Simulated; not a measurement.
# Single-point calculation, with input and output: LaO

LaO (2 atoms in the cell), set up with DFT, PBE, plane waves, PAW.

The structure was built on a prototype by a generator; it need not be a known phase.

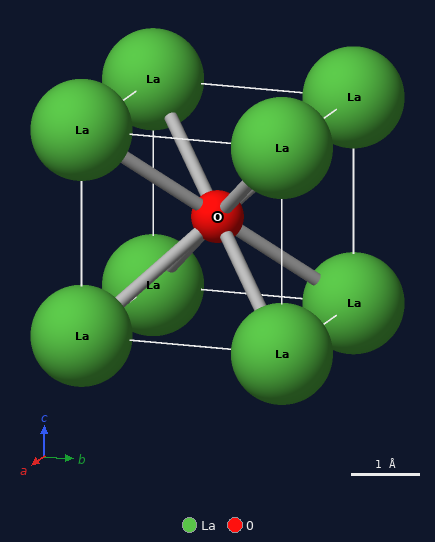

*The structure as given in the input (ball-and-stick view of the cell of the calculation, seen slightly off an axis). An atom can appear more than once, as a periodic image.*

What the run reported:

| quantity | value |
| --- | --- |
| outcome | refused by the program |
| space group (tolerance 0.01 Å) | Pm-3m (221) |
| hardware | 2 threads of Arm Neoverse V2, 24 GiB of memory available, shared host |

The input was spoiled on purpose: a mesh with a zero or a mesh and a spacing (`kpoints.mp_grid.grid`). The program refused the input: “invalid value for `kpoints.mp_grid.grid`: each dimension must be in 1..=255”

Input:
```yaml
crystal:
  lattice:
    - [3.1601056253, 0.0, 0.0]
    - [0.0, 3.1601056253, 0.0]
    - [0.0, 0.0, 3.1601056253]
  atoms:
    - { symbol: La, position: [0.0, 0.0, 0.0] }
    - { symbol: O, position: [0.5, 0.5, 0.5] }
basis:
  ecutwfc: 420
  ecutrho_ratio: 4
kpoints:
  mp_grid: { grid: [0, 12, 12] }
hamiltonian:
  xc: pbe
scf:
  occupations: { method: gaussian, width: 0.05 }
  max_iter: 60
output:
  forces: true
  stress: true
```

Launched with:
```bash
dft run input.yaml --threads 2 --pin off --max-ram 2662MiB --backend cpu --events-out ev --progress --plain --runs-dir out
```

Output:
```
Error: invalid value for `kpoints.mp_grid.grid`: each dimension must be in 1..=255
```

Run time: the run behind this (2 atoms in its input) lasted 0.05 s of wall time on 2 threads of Arm Neoverse V2. The machine was shared, so the time is rough. The program was a development build.
